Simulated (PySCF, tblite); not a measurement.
# C₄H₁₁BGe₂: geometry, infrared bands and NMR shifts

Aim: predict the infrared bands and NMR shifts of C₄H₁₁BGe₂ (`C#CB[C@H]([GeH3])[CH2][GeH3]`).

Computed with tblite 0.8.0 and PySCF 2.14.0, with density-fitted response routines of our own, on a single molecule in the gas phase. Atoms count from 0, in the outputs and in this text.

### 1 The molecule as given

18 atoms, charge 0, multiplicity 1; geometry from: force field or distance geometry start.

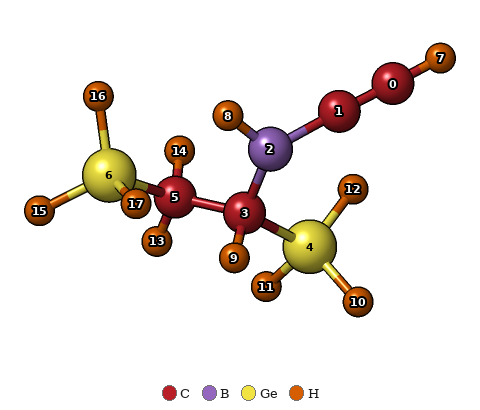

As it starts; carbon red, boron purple, germanium yellow, hydrogen orange, atoms numbered.

### 2 Optimising the geometry with GFN2-xTB

The job: settings as JSON, then the geometry in Å.

```
{"job": {"kind": "relax", "xc": "GFN2-xTB", "basis": "xTB"}, "charge": 0, "multiplicity": 1}
C      0.294700     3.526900    -0.394200
C     -0.082500     2.425200    -0.114800
B     -0.542700     0.987300     0.269500
C      0.377200    -0.268500     0.081500
Ge     2.179800     0.142500    -0.455400
C     -0.280000    -1.260100    -0.858900
Ge    -1.994100    -1.801300    -0.114500
H      0.617800     4.514200    -0.644600
H     -1.719000     0.805500     0.271000
H      0.469800    -0.821100     1.076500
H      3.095900     0.362000     0.780700
H      2.731300    -1.155800    -1.151800
H      2.265500     1.358400    -1.387600
H      0.373800    -2.146000    -1.021000
H     -0.480000    -0.773400    -1.839100
H     -2.149800    -3.338800    -0.344600
H     -3.139600    -1.061500    -0.847100
H     -2.026900    -1.489100     1.418000
```

Started as:

```
OMP_NUM_THREADS=1 python probes_run.py task.json out
```

One launch serves the whole session: the jobs run in the order shown.

What it wrote:

```text
step      E/eV     max force
  0    -520.34372    2.336
  1    -520.43904    4.465
  2    -520.58813    1.265
  3    -520.64350    0.626
  4    -520.69315    0.418
  5    -520.71048    0.422
  6    -520.73525    0.287
  7    -520.74830    0.292
  8    -520.76514    0.302
  9    -520.77956    0.342
 10    -520.79035    0.268
 11    -520.79578    0.154
 12    -520.79958    0.187
 13    -520.80321    0.171
 14    -520.80686    0.147
 15    -520.81006    0.130
 16    -520.81283    0.155
 17    -520.81571    0.169
 18    -520.81894    0.144
 19    -520.82213    0.146
 20    -520.82486    0.127
 21    -520.82708    0.131
 22    -520.82893    0.112
 23    -520.83075    0.104
 24    -520.83270    0.121
 25    -520.83473    0.119
 26    -520.83657    0.108
 27    -520.83791    0.092
 28    -520.83884    0.077
 29    -520.83970    0.098
 30    -520.84062    0.093
 31    -520.84149    0.084
 32    -520.84218    0.063
 33    -520.84274    0.066
 34    -520.84336    0.086
 35    -520.84419    0.092
 36    -520.84522    0.094
 37    -520.84627    0.071
 38    -520.84736    0.088
 39    -520.84884    0.103
 40    -520.85117    0.151
 41    -520.85413    0.164
 42    -520.85684    0.110
 43    -520.85901    0.118
 44    -520.86086    0.141
 45    -520.86334    0.163
 46    -520.86677    0.181
 47    -520.86996    0.127
 48    -520.87164    0.085
 49    -520.87220    0.129
 50    -520.87344    0.086
 51    -520.87449    0.097
 52    -520.87591    0.092
 53    -520.87711    0.096
 54    -520.87842    0.097
 55    -520.87966    0.070
 56    -520.88101    0.075
 57    -520.88252    0.094
 58    -520.88408    0.102
 59    -520.88538    0.096
 60    -520.88588    0.103
 61    -520.88712    0.063
 62    -520.88787    0.064
 63    -520.88912    0.066
 64    -520.88999    0.060
 65    -520.89081    0.053
 66    -520.89140    0.049
 67    -520.89220    0.053
 68    -520.89272    0.055
 69    -520.89328    0.052
 70    -520.89371    0.045
 71    -520.89416    0.046
 72    -520.89464    0.042
 73    -520.89514    0.035
 74    -520.89559    0.037
 75    -520.89592    0.033
 76    -520.89614    0.034
 77    -520.89632    0.034
 78    -520.89655    0.036
 79    -520.89688    0.059
 80    -520.89738    0.084
 81    -520.89799    0.084
 82    -520.89852    0.050
 83    -520.89885    0.034
 84    -520.89909    0.032
 85    -520.89935    0.054
 86    -520.89971    0.065
 87    -520.90022    0.058
 88    -520.90083    0.056
 89    -520.90140    0.049
 90    -520.90186    0.044
 91    -520.90236    0.050
 92    -520.90317    0.067
 93    -520.90499    0.102
 94    -520.90748    0.277
 95    -520.91278    0.238
 96    -520.91870    0.209
 97    -520.92209    0.204
 98    -520.91845    0.746
 99    -520.92664    0.106
100    -520.92750    0.150
101    -520.92979    0.215
102    -520.93196    0.194
103    -520.93603    0.253
104    -520.94220    0.293
105    -520.94768    0.398
106    -520.95220    0.387
107    -520.94397    0.638
108    -520.95938    0.437
109    -520.96234    0.215
110    -520.96846    0.238
111    -520.97373    0.301
112    -520.97827    0.167
113    -520.98195    0.125
114    -520.98517    0.101
115    -520.98853    0.128
116    -520.99127    0.129
117    -520.99227    0.238
118    -520.99423    0.193
119    -520.99541    0.106
120    -520.99715    0.091
121    -520.99907    0.131
122    -521.00043    0.183
123    -521.00245    0.139
124    -521.00400    0.132
125    -521.00532    0.079
126    -521.00632    0.086
127    -521.00720    0.108
128    -521.00823    0.106
129    -521.00975    0.119
130    -521.01165    0.123
131    -521.01394    0.131
132    -521.01609    0.105
133    -521.01738    0.136
134    -521.01832    0.076
135    -521.01913    0.075
136    -521.02039    0.073
137    -521.02143    0.092
138    -521.02335    0.066
139    -521.02438    0.059
140    -521.02513    0.056
141    -521.02607    0.057
142    -521.02714    0.072
143    -521.02808    0.062
144    -521.02890    0.062
145    -521.02986    0.090
146    -521.03114    0.089
147    -521.03255    0.154
148    -521.03373    0.073
149    -521.03462    0.093
150    -521.03553    0.092
151    -521.03682    0.183
152    -521.03763    0.144
153    -521.03847    0.129
154    -521.03920    0.076
155    -521.04001    0.081
156    -521.04065    0.076
157    -521.04104    0.065
158    -521.04131    0.065
159    -521.04163    0.043
160    -521.04207    0.062
161    -521.04270    0.093
162    -521.04354    0.095
163    -521.04456    0.119
164    -521.04560    0.084
165    -521.04638    0.074
166    -521.04698    0.062
167    -521.04748    0.058
168    -521.04801    0.048
169    -521.04860    0.055
170    -521.04920    0.052
171    -521.04965    0.035
172    -521.04987    0.021
173    -521.04994    0.021
174    -521.04998    0.015
175    -521.05001    0.015
176    -521.05003    0.009
```

Hardware: 1 thread of Arm Neoverse N1, shared host.

Step by step: (not every step is listed)

```tsv
step	energy from step 0 (eV)	largest force (eV/Å)
0	0.0000	2.3361
1	-0.0953	4.4652
2	-0.2444	1.2654
3	-0.2998	0.6259
4	-0.3494	0.4177
5	-0.3668	0.4225
6	-0.3915	0.2865
7	-0.4046	0.2918
8	-0.4214	0.3024
24	-0.4890	0.1209
40	-0.5075	0.1512
56	-0.5373	0.0746
72	-0.5509	0.0423
88	-0.5571	0.0564
104	-0.5985	0.2930
120	-0.6534	0.0910
136	-0.6767	0.0726
152	-0.6939	0.1444
168	-0.7043	0.0481
171	-0.7059	0.0351
172	-0.7062	0.0207
173	-0.7062	0.0214
174	-0.7063	0.0150
175	-0.7063	0.0149
176	-0.7063	0.0092
```

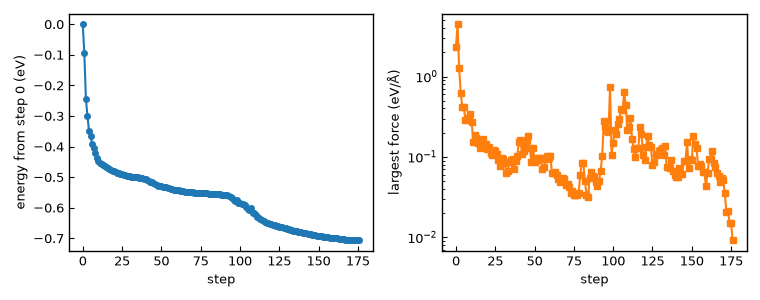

Energy and force, step by step.

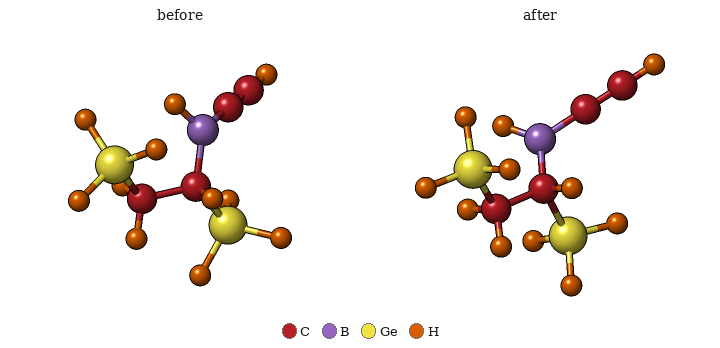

Before and after, at one scale.

Close pairs (by a distance rule), those that changed most:

```tsv
bond	before (Å)	after (Å)	change (Å)
C3–Ge4	1.925	2.004	+0.079
Ge4–H11	1.573	1.506	-0.067
Ge6–H17	1.564	1.498	-0.066
Ge6–H15	1.562	1.499	-0.063
Ge4–H10	1.554	1.499	-0.056
C1–B2	1.558	1.504	-0.054
Ge6–H16	1.548	1.496	-0.052
C3–H9	1.142	1.096	-0.046
```

The next job starts from the end point, and lists it.

### 3 Vibrational analysis with GFN2-xTB

The job: settings as JSON, then the geometry in Å.

```
{"job": {"kind": "ir", "xc": "GFN2-xTB", "basis": "xTB"}, "charge": 0, "multiplicity": 1}
C      0.011244     3.461803     0.773704
C     -0.162598     2.455988     0.131475
B     -0.377593     1.192714    -0.656232
C      0.330366    -0.115363    -0.191571
Ge     2.192772     0.047014    -0.913262
C     -0.258618    -1.431531    -0.692200
Ge    -2.007727    -1.799695     0.140214
H      0.156586     4.342263     1.331333
H     -1.023251     1.216196    -1.636232
H      0.457675    -0.153542     0.896093
H      2.957487     1.228452    -0.398544
H      2.952681    -1.199638    -0.545150
H      2.207008     0.112812    -2.411531
H      0.417237    -2.267350    -0.475450
H     -0.382668    -1.398538    -1.777362
H     -2.625310    -3.071325    -0.359582
H     -2.974842    -0.688921    -0.119602
H     -1.879207    -1.925022     1.627482
```

What it wrote:

```text
mode    cm-1     km/mol
  1      38.1      0.06
  2      68.3      0.47
  3      92.7      0.14
  4     101.1      0.01
  5     112.4      0.03
  6     131.1      0.67
  7     159.8      0.50
  8     173.9      1.11
  9     276.6      0.92
 10     309.0      3.29
 11     403.9     14.89
 12     444.8      1.53
 13     450.4     23.03
 14     485.3     65.36
 15     512.7    118.05
 16     559.2     31.26
 17     648.0     29.02
 18     657.5     10.44
 19     684.5      3.77
 20     737.8     18.52
 21     765.8   1100.24
 22     770.3    123.95
 23     779.6     30.62
 24     839.0     96.09
 25     855.9     99.16
 26     864.0     47.85
 27     866.5    203.52
 28     909.9     11.31
 29     943.9      7.61
 30    1038.8     26.70
 31    1050.1     46.59
 32    1095.5     61.01
 33    1167.2     85.32
 34    1213.4     63.19
 35    1298.5     26.84
 36    1449.0      1.29
 37    1926.5    171.38
 38    1963.0    180.52
 39    2023.1    404.55
 40    2048.1     13.28
 41    2053.3    945.39
 42    2067.5    508.07
 43    2194.6     36.28
 44    2604.6    126.29
 45    2887.4     34.48
 46    2896.5     58.81
 47    2942.2     31.62
 48    3357.7      0.97
```

Hardware: 1 thread of Arm Neoverse N1, shared host.

Which atoms move in the most intense modes:

```tsv
cm⁻¹	km/mol	atoms
766	1100.2	H10 21 %, H11 20 %, H12 16 %, H17 10 %
866	203.5	H17 42 %, H16 32 %, H15 12 %
1926	171.4	H11 57 %, H10 22 %, H12 21 %
1963	180.5	H15 46 %, H17 31 %, H16 22 %
2023	404.6	H11 41 %, H12 35 %, H10 22 %
2053	945.4	H17 31 %, H15 28 %, H10 20 %, H12 17 %
2068	508.1	H16 74 %, H17 18 %
2605	126.3	H8 92 %
```

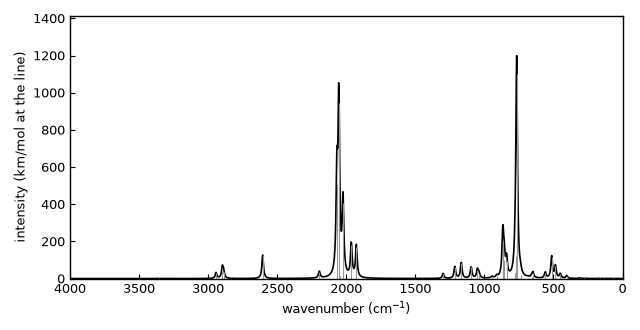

The infrared spectrum from these modes, unscaled. Lines are broadened to a width of 14 cm⁻¹ (Lorentzian).

### 4 Nuclear shieldings: PBE0/pcSseg-1

Settings changed since step 3:

```diff
@@ -1,2 +1,2 @@
-{"job": {"kind": "ir", "xc": "GFN2-xTB", "basis": "xTB"}, "charge": 0, "multiplicity": 1}
+{"job": {"kind": "nmr", "xc": "PBE0", "basis": "pcSseg-1"}, "charge": 0, "multiplicity": 1}
 C      0.011244     3.461803     0.773704
```

Level: GIAO PBE0/pcSseg-1 NMR shielding, non-relativistic, gas phase.

What it wrote:

```text
coarse grid: 67928 points
cycle   1  E = -4336.4720063213  dE = -7.969e-01  |g| = 1.237e+00  |ddm| = 3.983e+00
cycle   2  E = -4336.4124272009  dE =  5.958e-02  |g| = 1.266e+00  |ddm| = 1.356e+00
cycle   3  E = -4336.5741693433  dE = -1.617e-01  |g| = 2.473e-01  |ddm| = 8.844e-01
cycle   4  E = -4336.5850998009  dE = -1.093e-02  |g| = 1.390e-01  |ddm| = 2.564e-01
cycle   5  E = -4336.5896640595  dE = -4.564e-03  |g| = 2.093e-02  |ddm| = 9.974e-02
cycle   6  E = -4336.5897753189  dE = -1.113e-04  |g| = 4.908e-03  |ddm| = 2.356e-02
cycle   7  E = -4336.5897810305  dE = -5.712e-06  |g| = 1.045e-03  |ddm| = 5.648e-03
final grid: 141208 points
cycle   8  E = -4336.5897760318  dE =  8.421e-09  |g| = 1.214e-03  |ddm| = 2.901e-03
cycle   9  E = -4336.5897756874  dE =  3.444e-07  |g| = 1.733e-03  |ddm| = 2.507e-03
cycle  10  E = -4336.5897762932  dE = -6.058e-07  |g| = 4.133e-04  |ddm| = 1.511e-03
cycle  11  E = -4336.5897763363  dE = -4.306e-08  |g| = 4.981e-05  |ddm| = 3.007e-04
cycle  12  E = -4336.5897763369  dE = -6.148e-10  |g| = 1.077e-05  |ddm| = 5.171e-05
converged SCF energy = -4336.5897763369

GIAO shielding tensors (ppm)
atom      isotropic    diamagn.    paramagn.     s11        s22        s33       span
  0 C       55.942     262.079    -206.137      5.431     24.574    137.821    132.390
  1 C       87.961     255.325    -167.364    -19.845    -13.185    296.913    316.758
  2 B       35.561     192.541    -156.980    -42.491     25.118    124.055    166.546
  3 C      144.436     255.536    -111.100     99.928    153.254    180.128     80.200
  4 Ge    1548.627    2755.153   -1206.525   1418.176   1522.455   1705.252    287.076
  5 C      170.739     249.187     -78.448    155.665    165.930    190.621     34.956
  6 Ge    1544.661    2754.781   -1210.120   1448.401   1493.394   1692.189    243.788
  7 H       27.283      33.586      -6.304     24.707     25.135     32.007      7.300
  8 H       25.172      29.889      -4.718     19.880     26.909     28.725      8.845
  9 H       29.112      34.595      -5.483     24.234     30.643     32.459      8.225
 10 H       27.832      29.061      -1.229     20.410     23.284     39.801     19.391
 11 H       27.961      29.213      -1.253     21.498     23.372     39.012     17.514
 12 H       28.152      29.056      -0.904     21.693     23.535     39.229     17.537
 13 H       30.333      31.060      -0.727     23.639     31.439     35.922     12.282
 14 H       29.955      30.999      -1.043     24.407     30.684     34.775     10.367
 15 H       27.966      28.242      -0.277     21.064     22.239     40.594     19.530
 16 H       28.436      28.873      -0.437     21.731     24.319     39.258     17.527
 17 H       28.270      29.188      -0.919     21.687     23.806     39.316     17.629
```

It took 85 s on 1 thread of Arm Neoverse N1, shared host; peak memory 0.95 GiB.

Shifts follow as δ = σ(reference) − σ, with reference shieldings (ppm) from runs at the same level and on the same kind of geometry: ¹H TMS 31.72, ¹³C TMS 186.9, ¹¹B BF3·OEt2 100.1, ⁷³Ge GeMe4 1331. The references are single molecules in the gas phase. Atoms listed in one row are averaged.

```tsv
atoms	environment	σ (ppm)	δ (ppm)
C0	terminal alkyne carbon	55.9	131.0
C1	alkyne carbon	88.0	99.0
C3	sp3 CH bonded to B and Ge	144.4	42.5
C5	sp3 CH2 bonded to Ge	170.7	16.2
H8	hydrogen on a boron bonded to 2 C	25.17	6.55
H7	hydrogen on a terminal alkyne carbon	27.28	4.43
H10, H11, H12	hydrogen on a germanium bonded to C	27.98	3.74
H15, H16, H17	hydrogen on a germanium bonded to C	28.22	3.49
H9	hydrogen on an sp3 CH bonded to B and Ge	29.11	2.60
H14	hydrogen on an sp3 CH2 bonded to Ge	29.96	1.76
H13	hydrogen on an sp3 CH2 bonded to Ge	30.33	1.38
B2	boron bonded to 2 C, H	35.6	64.5
Ge6	germanium bonded to C, 3 H	1545	-214
Ge4	germanium bonded to C, 3 H	1549	-218
```

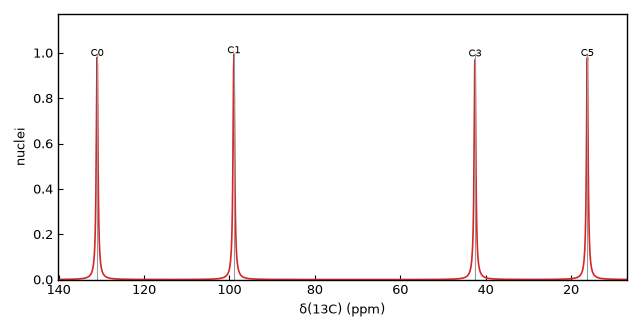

¹³C lines at the computed shifts, without couplings. Lines are broadened to a width of 0.46 ppm (Lorentzian).

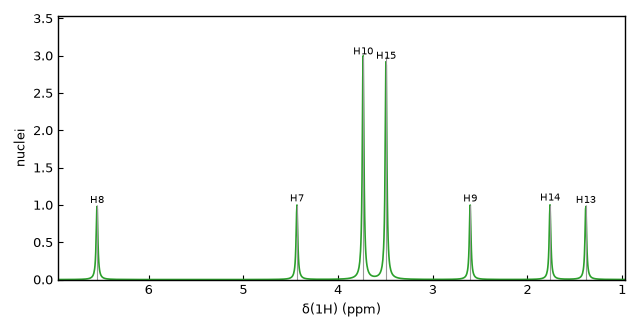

¹H lines at the computed shifts, without couplings. Lines are broadened to a width of 0.02 ppm (Lorentzian).

The run also stored atomic charges by several schemes (e):

```tsv
atoms	Mulliken	IAO	Hirshfeld	ESP fit
C0	-0.25	-0.18	-0.07	-0.26
C1	-0.03	-0.13	-0.11	-0.29
B2	0.42	0.09	0.13	0.45
C3	-0.72	-0.43	-0.15	-0.20
Ge4	0.22	0.49	0.32	0.17
C5	-0.42	-0.48	-0.15	-0.25
Ge6	0.25	0.48	0.30	0.26
```

IAO charges:

C0 -0.18; C1 -0.13; B2 0.09; C3 -0.43; Ge4 0.49; C5 -0.48; Ge6 0.48; H7 0.21; H8 0.02; H9 0.16; H10 -0.08; H11 -0.08; H12 -0.09; H13 0.14; H14 0.14; H15 -0.09; H16 -0.09; H17 -0.09

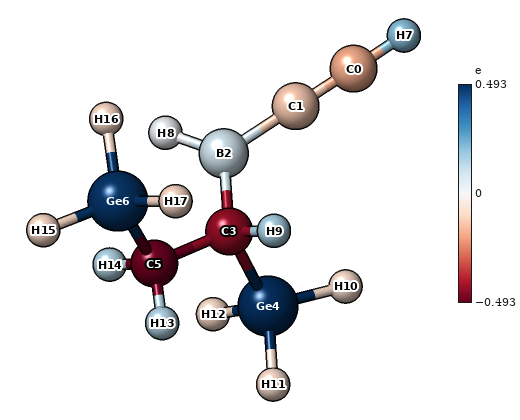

IAO charges, as colours on the atoms.

Mayer bond orders: C0–C1 2.47, C1–B2 1.05, B2–C3 0.96, C3–Ge4 0.86, C3–C5 0.98, C5–Ge6 0.93.

### 5 Summary of results

| quantity | value |
| --- | --- |
| strongest single infrared mode (GFN2-xTB) | 766 cm⁻¹, 1100 km/mol |
| zero-point energy (GFN2-xTB) | 74.2 kcal/mol |
| ¹³C shifts against TMS (PBE0/pcSseg-1) | 131.0, 99.0, 42.5, 16.2 ppm |
| ¹H shifts against TMS (PBE0/pcSseg-1, means over atoms taken as alike) | 6.55, 4.43, 3.74, 3.49, 2.60, 1.76, 1.38 ppm |
| ¹¹B shifts against BF3·OEt2 (PBE0/pcSseg-1) | 64.5 ppm |
| ⁷³Ge shifts against GeMe4 (PBE0/pcSseg-1) | -214, -218 ppm |

Relaxing lowered the energy by 0.706 eV in 176 steps; the close pair that moved most is C3–Ge4, from 1.925 to 2.004 Å. All 48 modes are real, so the xTB geometry is a minimum. The strongest single mode, at 766 cm⁻¹, is spread over several atoms, H10, H11, H12, H17 among them. GFN2-xTB is a fitted tight-binding method: band positions and strengths are rough. Its intensities can rank the bands wrongly. At PBE0/pcSseg-1: The largest span, 317 ppm, is at C1, where the paramagnetic term is -167 ppm. Spin-orbit coupling is left out, which matters for shieldings and couplings at and beside the heavy atoms.
